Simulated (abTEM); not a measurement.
# Atom columns of SnSe along [001]: a STEM simulation

SnSe in the cubic space group Fm3̄m, a = 5.994 Å. Multislice simulation (abTEM) with 200 keV electrons focused to a probe of 25 mrad half-angle, through 48 Å of crystal along [001], averaged over 2 snapshots of vibrating atoms. The potential is that of free atoms plus the change by bonding from a density by PBE in GPAW (a 450 eV cutoff and 6 × 6 × 6 k-points). The annular bright-field detector collects from 12 to 25 mrad. Columns that are equal by symmetry are averaged.

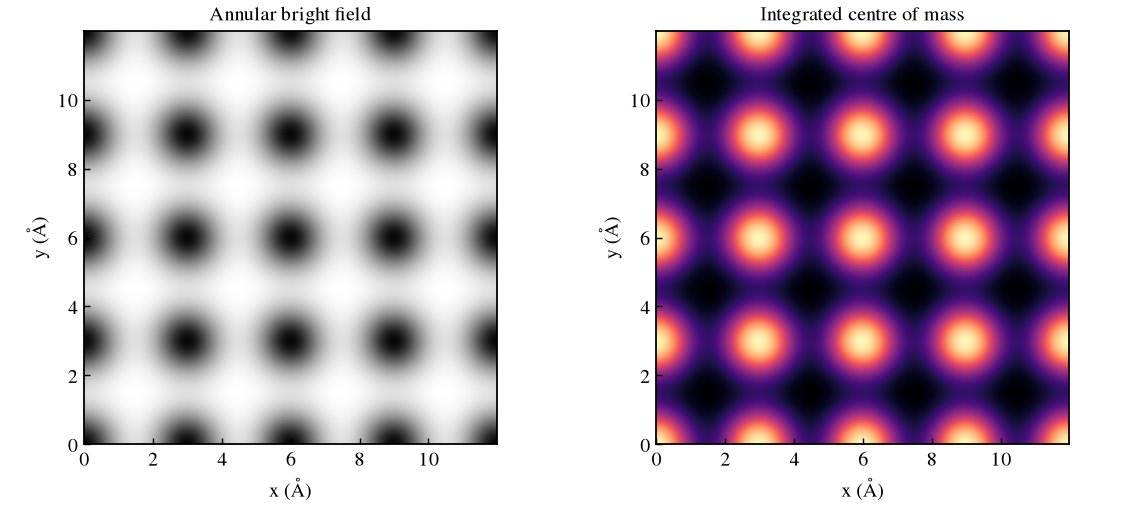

In the annular bright field atoms are dark: the Sn/Se column lies about 37 % under the open gap. The integrated centre-of-mass signal is built from the deflection of the beam and is bright on the atoms.

The run (abTEM, STEM image, SnSe) took 52 s on 1 thread of Arm Neoverse N1, shared host.
